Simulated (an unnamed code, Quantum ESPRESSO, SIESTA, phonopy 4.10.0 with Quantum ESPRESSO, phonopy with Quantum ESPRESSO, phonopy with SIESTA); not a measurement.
# Sn2C (Fm-3m): modes at Γ in several programs

Aim: the zone-centre modes of Sn2C (Fm-3m) from the forces on displaced atoms, in more than one program.

Method: DFT LDA, plane waves, GBRV ultrasoft pseudopotentials (first level), in Quantum ESPRESSO 7.5.

The structure was built from a prototype and need not be the compound's stable phase.

## Step 1: Set-up

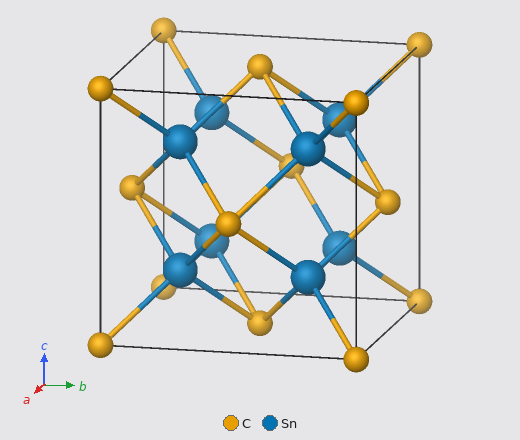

The cell as given, slightly off an axis (carbon orange, tin blue). This picture shows the conventional cell, with its axes. Some periodic images of atoms are drawn too.

## Step 2: A probe with smearing

A cheap run with smearing and empty bands tells whether the crystal has a gap, which sets the smearing width and the k meshes later on.

This step: DFT LDA, scalar-relativistic, plane waves, PAW; PAW set soft_1 (unnamed code).

input.yaml

```yaml
crystal:
  lattice:
    - [0.0, 2.88213, 2.88213]
    - [2.88213, 0.0, 2.88213]
    - [2.88213, 2.88213, 0.0]
  atoms:
    - { symbol: C, position: [0.0, 0.0, 0.0] }
    - { symbol: Sn, position: [0.25, 0.25, 0.25] }
    - { symbol: Sn, position: [0.75, 0.75, 0.75] }
kpoints:
  mp_grid: { grid: [6, 6, 6] }
hamiltonian:
  xc: lda
  pseudopotentials: { kind: paw, paw: { folder: soft_1 }, xc_functional: pbe }
scf:
  occupations: { method: gaussian, width: 0.1 }
output:
  forces: true
  stress: true
  eigenvalues: true
```

Launch:

```bash
$ dft run input.yaml --threads 4 --pin off --max-ram 9216MiB --backend cpu --events-out ev --progress --plain --runs-dir out
```

Numbers of over 12 decimals in the logs are rounded to 6 here.

The log of the run:

```text
Engine: dft, aarch64-unknown-linux-gnu
Pseudopotentials: kind: paw
Pseudopotential: C, paw, valence charge 4, recommended cutoff 420 eV (normal), soft_1/C.paw
Pseudopotential: Sn, paw, valence charge 14, recommended cutoff 420 eV (normal), soft_1/Sn.paw
Functional definition: SPW92
  exchange = slater_x
  correlation = pw_c
Crystal: 3 atoms, lattice volume = 47.882 Å³
Basis set: ecut = 420 eV, 941 PW (Γ)
Bands: 20, of which v1, the nominal top of the filled ones, is band 16 counted from 1 (15 counted from 0)
Symmetry: 48 space group operations
Space group: Fm-3m (ITA 225), of the structure as read, at distance tolerance 3.6e-5 Å
k-points: 16 of 216
Non-local potential: C, projectors of the file, l = 0: 2, l = 1: 2, l = 2: 1
Non-local potential: Sn, projectors of the file, l = 0: 2, l = 1: 2, l = 2: 2, l = 3: 1
PAW form: soft (Blöchl's): semilocal exchange-correlation on the pseudo side does not see the compensation charge
[...]
E_core_change = 0.912614  (= ΣΔE_core)
  E_smearing   = -0.004984  (= −TS)
  E_closure    = -0.000000  (closes the sum)
  Σ components = -11997.241800   (vs F -11997.241800, Δ=0.00e0)
--- Forces (eV/Å), atoms counted from 1 ---
  atom   1  C     -0.00000000     0.00000000    -0.00000000
  atom   2  Sn     0.00000000    -0.00000000    -0.00000000
  atom   3  Sn     0.00000000    -0.00000000     0.00000000
  max |Σ_I F_I| component: 9.25e-17 eV/Å
--- Stress (GPa, compression-positive) ---
       26.483800       0.000000       0.000000
        0.000000      26.483800       0.000000
        0.000000       0.000000      26.483800
  P = ⅓ Tr σ = 26.4838 GPa (264.838 kbar)
--- Band table (eV; the first three rows and the last of 16) ---
  k-point 0: bands = [... 12 lower, 12.3020, 12.3020, 12.3020, 13.8992, 13.8992, 13.8992, 14.8519, 20.1227]
  k-point 1: bands = [... 12 lower, 11.0822, 11.7750, 11.7750, 14.0907, 14.6268, 14.6268, 17.2990, 19.2754]
  k-point 2: bands = [... 12 lower, 10.2367, 11.2388, 11.2388, 15.1316, 15.1316, 15.9125, 17.2356, 19.4204]
  k-point 15: bands = [... 12 lower, 6.6663, 8.1768, 12.8672, 13.6530, 16.2708, 16.7721, 19.1319, 20.4824]
[key lines of the parts left out:]
SCF converged after 6 iterations
Free energy (F): -11997.241800 eV
Fermi energy:    14.892100 eV
```

The job ended after 0.35 s (4 threads of Arm Neoverse V2, shared host; peak memory 0.28 GiB; 0.93 s of CPU time).

Numbers from this step:

```yaml
pressure: 26.48 GPa
volume_per_atom: 15.96 Å³
gap_on_the_k_mesh: 0 eV
```

No gap opens on this mesh, so smearing is kept; the start stands at 26 GPa.

## Step 3: The level's own cell, Quantum ESPRESSO LDA

A level has its own equilibrium cell, which is sought here; levels that aren't relaxed below take the first one's cell. Plane waves with GBRV ultrasoft potentials: the basis doesn't move with the atoms and converges with the cutoff.

This step: DFT LDA, plane waves, GBRV ultrasoft pseudopotentials (Quantum ESPRESSO 7.5).

relax.py

```python
import os
import numpy as np
from ase.io import read, write
from ase.calculators.espresso import Espresso, EspressoProfile
from ase.constraints import FixSymmetry
from ase.optimize import BFGS
from ase.filters import FrechetCellFilter

def calculator(label):
    return Espresso(profile=EspressoProfile(command='mpirun -n 4 pw.x -nk 4', pseudo_dir=os.path.abspath('pseudo')), directory=label,
                    pseudopotentials={'C': 'C.upf', 'Sn': 'Sn.upf'}, kpts=(12, 12, 12),
                    input_data=dict(ecutwfc=61.0, ecutrho=366.0, occupations='smearing', smearing='fd', degauss=0.00735, conv_thr=1e-10,
                                    mixing_beta=0.7, electron_maxstep=200, tprnfor=True, tstress=True))

atoms = read('POSCAR')
atoms.set_constraint(FixSymmetry(atoms, symprec=1e-3))
atoms.calc = calculator('relax')
opt = BFGS(FrechetCellFilter(atoms), trajectory='relax.traj')
if not opt.run(fmax=0.002, steps=80):
    raise RuntimeError('relaxation not converged')
print('cell', atoms.cell.cellpar().round(4), 'volume per atom', round(atoms.get_volume() / len(atoms), 4))
```

POSCAR

```
C  Sn
 1.0000000000000000
     0.0000000000000000    2.8821300000000001    2.8821300000000001
     2.8821300000000001    0.0000000000000000    2.8821300000000001
     2.8821300000000001    2.8821300000000001    0.0000000000000000
 C   Sn 
   1   2
Direct
  0.0000000000000000  0.0000000000000000 -0.0000000000000000
  0.2500000000000000  0.2500000000000000  0.2500000000000000
  0.7500000000000000  0.7500000000000000  0.7500000000000000
```

Launch:

```bash
$ python relax.py
```

The log of the run:

```text
[clock times left out]
Step          Energy          fmax
BFGS:    0    -4475.823672        2.686744
BFGS:    1    -4476.101565        2.118698
BFGS:    2    -4476.623567        0.378472
BFGS:    3    -4476.645506        0.069481
BFGS:    4    -4476.646708        0.004965
BFGS:    5    -4476.646720        0.000164
cell [ 4.3864  4.3864  4.3864 60.     60.     60.    ] volume per atom 19.8924
```

Relaxation path:

| step | energy less that of the first step (eV) | volume (Å³) |
| --- | --- | --- |
| 1 | 0.0000 | 47.88 |
| 2 | -0.2779 | 49.76 |
| 3 | -0.7999 | 57.41 |
| 4 | -0.8218 | 59.23 |
| 5 | -0.8230 | 59.65 |
| 6 | -0.8230 | 59.68 |

```
conventional cell, symmetrised  before  after   change
                         a (Å)   5.764  6.203   +7.6 %
                         b (Å)   5.764  6.203   +7.6 %
                         c (Å)   5.764  6.203   +7.6 %
              volume (Å³/atom)   15.96  19.89  +24.6 %
```

The relaxed structure:

```
C Sn
1.0
     0.00000    3.10165    3.10165
     3.10165    0.00000    3.10165
     3.10165    3.10165    0.00000
C Sn
1 2
Cartesian
  0.0000 0.0000 0.0000
  1.5508 1.5508 1.5508
  4.6525 4.6525 4.6525
```

Worked out from the results:

```yaml
volume_per_atom: 19.89 Å³
```

The cutoff is raised for this step, since the stress converges more slowly than the forces and a low one would shrink the cell.

## Step 4: Forces on displaced atoms, Quantum ESPRESSO LDA (own cell)

At the zone centre all cells move alike, so single atoms of the unit cell are moved, by 0.02 Å along the few directions that symmetry leaves unlike.

forces.py

```python
import os
import numpy as np
from ase.io import read, write
from ase.calculators.espresso import Espresso, EspressoProfile
from glob import glob

def calculator(label):
    return Espresso(profile=EspressoProfile(command='mpirun -n 4 pw.x -nk 4', pseudo_dir=os.path.abspath('pseudo')), directory=label,
                    pseudopotentials={'C': 'C.upf', 'Sn': 'Sn.upf'}, kpts=(12, 12, 12),
                    input_data=dict(ecutwfc=45.0, ecutrho=270.0, occupations='smearing', smearing='fd', degauss=0.00735, conv_thr=1e-10,
                                    mixing_beta=0.7, electron_maxstep=200, tprnfor=True, tstress=False))

forces = []
for name in sorted(glob('POSCAR-*')):
    atoms = read(name, format='vasp')
    atoms.calc = calculator(name.replace('POSCAR', 'disp'))
    forces.append(atoms.get_forces())
    print(name, 'energy', round(atoms.get_potential_energy(), 6), 'eV  largest force', round(float(abs(forces[-1]).max()), 5), 'eV/A', flush=True)
np.save('forces.npy', np.array(forces))
```

POSCAR

```
C  Sn
 1.0000000000000000
     0.0000000000000000    3.1016499999999998    3.1016500000000007
     3.1016500000000011    0.0000000000000000    3.1016499999999994
     3.1016500000000011    3.1016499999999989    0.0000000000000000
 C   Sn 
   1   2
Direct
  0.0000000000000000  0.0000000000000000  0.0000000000000000
  0.2500000000000000  0.2500000000000000  0.2500000000000000
  0.7500000000000000  0.7499999999999999  0.7500000000000001
```

displace.py

```python
import phonopy
from phonopy.interface.calculator import read_crystal_structure, write_supercells_with_displacements

cell, info = read_crystal_structure('POSCAR', interface_mode='vasp')
ph = phonopy.Phonopy(cell, supercell_matrix=[1, 1, 1], primitive_matrix='P')
ph.generate_displacements(distance=0.02)
write_supercells_with_displacements('vasp', ph.supercell, ph.supercells_with_displacements)
ph.save('phonopy_disp.yaml')
print(len(ph.supercells_with_displacements), 'displaced supercells of', len(ph.supercell), 'atoms')
```

Launch:

```bash
$ python displace.py
$ python forces.py
```

The log of the run:

```text
POSCAR-001 energy -4476.406955 eV  largest force 0.00528 eV/A
POSCAR-002 energy -4476.406194 eV  largest force 0.04755 eV/A
```

The largest force components lie between 0.0053 and 0.048 eV/Å. The forces are taken at 45 Ry, well under the cutoff of the relaxation, so they carry a larger basis error.

## Step 5: From forces to phonons, Quantum ESPRESSO LDA (own cell)

Forces over shifts give the constants, symmetry fills in the rest, and the drift of the forces is removed so that the acoustic modes vanish at Γ.

phonons.py

```python
import numpy as np
import phonopy

ph = phonopy.load('phonopy_disp.yaml', produce_fc=False, is_nac=False)
f = np.load('forces.npy')
ph.forces = f - f.mean(axis=1, keepdims=True)
ph.produce_force_constants()
ph.symmetrize_force_constants()
ph.run_qpoints([[0, 0, 0]])
print('THz', np.round(ph.qpoints.frequencies[0], 3))
ph.set_irreps([0, 0, 0], degeneracy_tolerance=0.05)
ph.show_irreps()
```

Launch:

```bash
$ python phonons.py
```

The log of the run:

```text
THz [-2.82  -2.82  -2.82  -0.     0.     0.     3.669  3.669  3.669]

-------------------------------
  Irreducible representations
-------------------------------
q-point: [0. 0. 0.]
Point group: m-3m
Point group at q-point: m-3m

Original rotation matrices:

     1         2         3         4         5         6
 --------  --------  --------  --------  --------  --------
  1  0  0  -1  0  0   1  1  1  -1 -1 -1   0  1  0   0 -1  0
  0  1  0   0 -1  0   0  0 -1   0  0  1   1  0  0  -1  0  0
  0  0  1   0  0 -1  -1  0  0   1  0  0  -1 -1 -1   1  1  1

     7         8         9        10        11        12
 --------  --------  --------  --------  --------  --------
  0  0 -1   0  0  1  -1 -1 -1   1  1  1   0 -1  0   0  1  0
  1  1  1  -1 -1 -1   0  0  1   0  0 -1  -1  0  0   1  0  0
  0 -1  0   0  1  0   0  1  0   0 -1  0   0  0 -1   0  0  1

    13        14        15        16        17        18
 --------  --------  --------  --------  --------  --------
  0  0  1   0  0 -1  -1  0  0   1  0  0   0  0  1   0  0 -1
 -1 -1 -1   1  1  1   0 -1  0   0  1  0   1  0  0  -1  0  0
  1  0  0  -1  0  0   1  1  1  -1 -1 -1   0  1  0   0 -1  0

    19        20        21        22        23        24
 --------  --------  --------  --------  --------  --------
 -1  0  0   1  0  0  -1 -1 -1   1  1  1   0 -1  0   0  1  0
  1  1  1  -1 -1 -1   0  1  0   0 -1  0   0  0 -1   0  0  1
  0  0 -1   0  0  1   1  0  0  -1  0  0   1  1  1  -1 -1 -1

    25        26        27        28        29        30
 --------  --------  --------  --------  --------  --------
  0  1  0   0 -1  0   0  0 -1   0  0  1   1  0  0  -1  0  0
 -1 -1 -1   1  1  1   0 -1  0   0  1  0   0  0  1   0  0 -1
  0  0  1   0  0 -1  -1  0  0   1  0  0  -1 -1 -1   1  1  1

    31        32        33        34        35        36
 --------  --------  --------  --------  --------  --------
  1  1  1  -1 -1 -1   0  1  0   0 -1  0   0  0 -1   0  0  1
[...]
37        38        39        40        41        42
 --------  --------  --------  --------  --------  --------
[...]
43        44        45        46        47        48
 --------  --------  --------  --------  --------  --------
[...]
Transformation matrix:

 0.000  0.500  0.500
 0.500  0.000  0.500
 0.500  0.500  0.000

Rotation matrices after transformation matrix:

     E         i        C4        S4       C4^2       sgh
 --------  --------  --------  --------  --------  --------
[...]
C4        S4       C4^2       sgh       C2        sgd
 --------  --------  --------  --------  --------  --------
[...]
C4^2       sgh       C2        sgd       C3        S6
 --------  --------  --------  --------  --------  --------
[...]
C2        sgd       C3        S6        C4        S4
 --------  --------  --------  --------  --------  --------
[...]
C3        S6        C2        sgd       C3        S6
 --------  --------  --------  --------  --------  --------
[...]
C4        S4        C3        S6        C4        S4
 --------  --------  --------  --------  --------  --------
[...]
0  1  0   0 -1  0   0  0  1   0  0 -1   0  0  1   0  0 -1
  1  0  0  -1  0  0   1  0  0  -1  0  0   0 -1  0   0  1  0

    C3        S6        C2        sgd       C3        S6
 --------  --------  --------  --------  --------  --------
  0 -1  0   0  1  0  -1  0  0   1  0  0   0 -1  0   0  1  0
  0  0  1   0  0 -1   0  0  1   0  0 -1   0  0 -1   0  0  1
 -1  0  0   1  0  0   0  1  0   0 -1  0   1  0  0  -1  0  0

    C2        sgd       C3        S6        C4        S4
 --------  --------  --------  --------  --------  --------
 -1  0  0   1  0  0   0  1  0   0 -1  0   1  0  0  -1  0  0
  0  0 -1   0  0  1   0  0 -1   0  0  1   0  0 -1   0  0  1
  0 -1  0   0  1  0  -1  0  0   1  0  0   0  1  0   0 -1  0

Character table:

  1 (  -2.820): T1u
    ( 3,   0.0) ( 3, 180.0) ( 1,   0.0) ( 1, 180.0) ( 1, 180.0) ( 1,   0.0)
    ( 1,   0.0) ( 1, 180.0) ( 1, 180.0) ( 1,   0.0) ( 1, 180.0) ( 1,   0.0)
    ( 1, 180.0) ( 1,   0.0) ( 1, 180.0) ( 1,   0.0) ( 0,   0.0) ( 0,   0.0)
    ( 1, 180.0) ( 1,   0.0) ( 0,   0.0) ( 0,   0.0) ( 1,   0.0) ( 1, 180.0)
    ( 0,   0.0) ( 0,   0.0) ( 1, 180.0) ( 1,   0.0) ( 0,   0.0) ( 0,   0.0)
    ( 1,   0.0) ( 1, 180.0) ( 0,   0.0) ( 0,   0.0) ( 1,   0.0) ( 1, 180.0)
    ( 0,   0.0) ( 0,   0.0) ( 1, 180.0) ( 1,   0.0) ( 0,   0.0) ( 0,   0.0)
    ( 1, 180.0) ( 1,   0.0) ( 0,   0.0) ( 0,   0.0) ( 1,   0.0) ( 1, 180.0)

  4 (  -0.000): T1u
    ( 3,   0.0) ( 3, 180.0) ( 1,   0.0) ( 1, 180.0) ( 1, 180.0) ( 1,   0.0)
    ( 1,   0.0) ( 1, 180.0) ( 1, 180.0) ( 1,   0.0) ( 1, 180.0) ( 1,   0.0)
    ( 1, 180.0) ( 1,   0.0) ( 1, 180.0) ( 1,   0.0) ( 0,   0.0) ( 0,   0.0)
    ( 1, 180.0) ( 1,   0.0) ( 0,   0.0) ( 0,   0.0) ( 1,   0.0) ( 1, 180.0)
    ( 0,   0.0) ( 0,   0.0) ( 1, 180.0) ( 1,   0.0) ( 0,   0.0) ( 0,   0.0)
    ( 1,   0.0) ( 1, 180.0) ( 0,   0.0) ( 0,   0.0) ( 1,   0.0) ( 1, 180.0)
    ( 0,   0.0) ( 0,   0.0) ( 1, 180.0) ( 1,   0.0) ( 0,   0.0) ( 0,   0.0)
    ( 1, 180.0) ( 1,   0.0) ( 0,   0.0) ( 0,   0.0) ( 1,   0.0) ( 1, 180.0)

  7 (   3.669): T2g
    ( 3,   0.0) ( 3,   0.0) ( 1, 180.0) ( 1, 180.0) ( 1, 180.0) ( 1, 180.0)
    ( 1, 180.0) ( 1, 180.0) ( 1, 180.0) ( 1, 180.0) ( 1,   0.0) ( 1,   0.0)
    ( 1, 180.0) ( 1, 180.0) ( 1,   0.0) ( 1,   0.0) ( 0,   0.0) ( 0,   0.0)
    ( 1,   0.0) ( 1,   0.0) ( 0,   0.0) ( 0,   0.0) ( 1, 180.0) ( 1, 180.0)
    ( 0,   0.0) ( 0,   0.0) ( 1,   0.0) ( 1,   0.0) ( 0,   0.0) ( 0,   0.0)
    ( 1, 180.0) ( 1, 180.0) ( 0,   0.0) ( 0,   0.0) ( 1, 180.0) ( 1, 180.0)
    ( 0,   0.0) ( 0,   0.0) ( 1,   0.0) ( 1,   0.0) ( 0,   0.0) ( 0,   0.0)
    ( 1,   0.0) ( 1,   0.0) ( 0,   0.0) ( 0,   0.0) ( 1, 180.0) ( 1, 180.0)
```

Worked out from the results:

* highest optical zone-centre mode (no LO-TO term): 122.4 cm⁻¹
* lowest optical zone-centre mode: -94.07 cm⁻¹

No LO-TO term; unit eigenvectors of the mass-weighted matrix. Modes at Γ, with each element's share of the kinetic energy (negative means imaginary):

```
mode  frequency (cm⁻¹)  symmetry  C %  Sn %
   1             -94.1       T1u   95     5
   2             -94.1       T1u   95     5
   3             -94.1       T1u   95     5
   4               0.0       T1u    5    95
   5               0.0       T1u    5    95
   6               0.0       T1u    5    95
   7             122.4       T2g    0   100
   8             122.4       T2g    0   100
   9             122.4       T2g    0   100
```

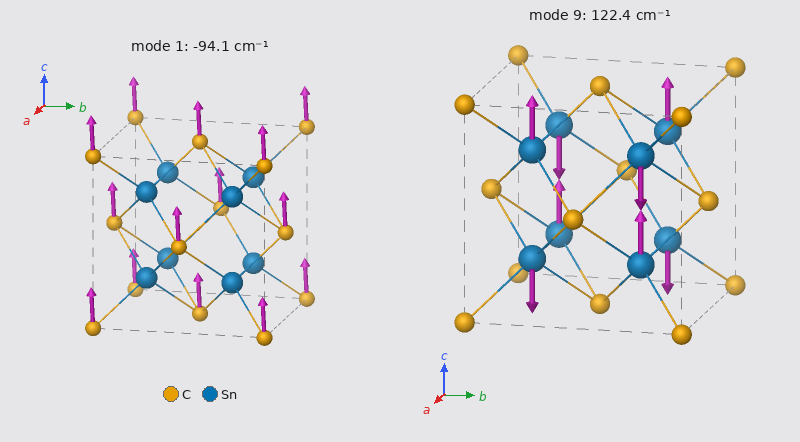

Displacement patterns of modes 1 and 9 at Γ; arrows are exaggerated. Some periodic images of atoms are drawn too.

The lowest optical mode at Γ is imaginary, 94i cm⁻¹.

## Step 6: Displaced cells, SIESTA LDA TZP

Strictly confined atomic orbitals (TZP) keep the basis small; forces then carry an error of the basis and a ripple from the real-space grid.

This step: DFT LDA, numerical atomic orbitals (TZP), PseudoDojo norm-conserving pseudopotentials converted to PSML (SIESTA 5.4.2).

forces.py

```python
import os
import numpy as np
from ase.io import read, write
from ase.units import Rydberg
from ase.calculators.siesta import Siesta
from ase.calculators.siesta.parameters import Species
from glob import glob

def calculator(label):
    return Siesta(label='siesta', directory=label, command='mpirun -n 4 siesta < PREFIX.fdf > PREFIX.out', xc='PW92', basis_set='TZP',
                  energy_shift=0.01 * Rydberg, mesh_cutoff=800 * Rydberg, spin='non-polarized', pseudo_path=os.path.abspath('pseudo'), symlink_pseudos=True,
                  species=[Species(symbol=e, basis_set='TZP', pseudopotential=e + '.psml') for e in ['C', 'Sn']],
                  fdf_arguments={'kgrid.MonkhorstPack': ['12 0 0 0.0', '0 12 0 0.0', '0 0 12 0.0'], 'SCF.DM.Tolerance': 1e-6, 'MaxSCFIterations': 200, 'SCF.MustConverge': True,
                                 'ElectronicTemperature': '0.1 eV', 'SCF.Mixer.Weight': 0.2, 'SCF.Mixer.History': 8, 'Diag.ParallelOverK': True,
                                 'Grid.CellSampling': ['0.5 0.5 0.0', '0.5 0.0 0.5', '0.0 0.5 0.5']})

forces = []
for name in sorted(glob('POSCAR-*')):
    atoms = read(name, format='vasp')
    atoms.calc = calculator(name.replace('POSCAR', 'disp'))
    forces.append(atoms.get_forces())
    print(name, 'energy', round(atoms.get_potential_energy(), 6), 'eV  largest force', round(float(abs(forces[-1]).max()), 5), 'eV/A', flush=True)
np.save('forces.npy', np.array(forces))
```

POSCAR is that of step 4.

displace.py is that of step 4.

Launch:

```bash
$ python displace.py
$ python forces.py
```

The log of the run:

```text
POSCAR-001 energy -4434.709576 eV  largest force 0.00102 eV/A
POSCAR-002 energy -4434.708774 eV  largest force 0.05268 eV/A
```

Worked out from the results:

```yaml
net_force_left_over_by_displaced_cell: 0.00119, 4.00e-5 eV/Å
```

The largest force components lie between 0.0010 and 0.053 eV/Å; forces this small want a tight SCF. The forces don't sum to zero: up to 0.0012 eV/Å is left over, a ripple of the grid that the frequencies inherit.

(Part 1 of 2 ends here.)

[Host names and launcher messages were left out of these logs when they were recorded.]

[Logs are printed without paths, hosts, clocks, repeated set-up lines and the standing remarks that a program may print on its own settings, such as how far it seeks lower states.]

[Hosts, paths, dates, database ids (printed as entryN), source tags and the programs' standing remarks are cut or masked in the printed files.]
